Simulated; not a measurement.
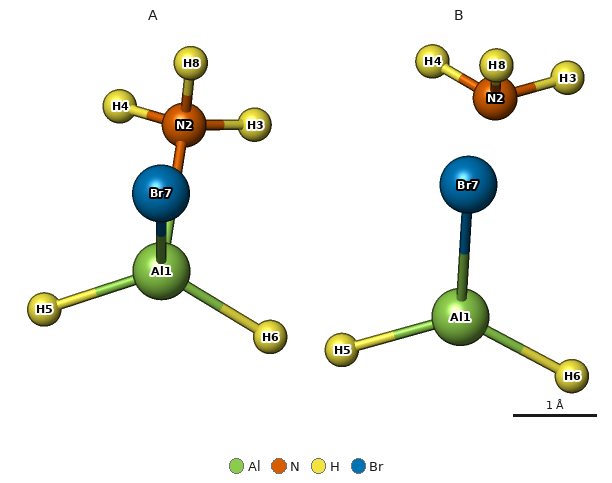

Two geometries of AlNH$_{5}$Br, drawn at one scale. One is the start of a relaxation, the other its converged end. The picture is a ball-and-stick view, seen from a free direction.

Level of theory: RKS B3LYP-D4/def2-SVP. (no spin polarisation; force threshold 0.03 eV/Å; at most 50 steps)

Which one is relaxed?

Structure A is the relaxed one. The run was meant to prepare an end point of a later path (reaction) calculation, from a guessed geometry; whether the relaxed structure still is that end point isn't judged here. The largest move after the best rigid fit is that of Al1, 0.61 Å. Largest moves by element: Al 0.61 Å, H 0.60 Å, N 0.43 Å, Br 0.19 Å. Near-neighbour distances that change, for instance: Al1–N2 3.094 → 2.074 Å, Al1–Br7 2.383 → 2.334 Å, N2–H8 1.039 → 1.025 Å, Al1–H5 1.575 → 1.588 Å. New bonds form, among them: Al1–N2 (3.09 → 2.07 Å). Among the angles between lasting bonds that change: H5–Al1–H6 126.7° → 121.3°. After 7 accepted moves (8 points after the start) the energy has fallen by 95.8 kJ/mol. The largest force component goes from 1.1 to 0.0061 eV/Å. The line search rejected the trial step at point 6 of the run, counted from 0.

Limits of the set-up: the start holds two separate molecules, 2.8 Å apart at their closest, whose relative position is a soft coordinate.

Timing: the B3LYP-D4/def2-SVP relaxation behind this (8 atoms in its input) took 21 s on 2 threads of Intel Xeon Platinum 8259CL (Skylake/Cascade Lake), with a peak memory of 0.21 GiB. Launch command: `dft run input.yaml --threads 2 --pin off --max-ram 3072MiB --backend cpu --events-out ev --progress --plain --runs-dir out`. The host was shared, and the program was a development build.
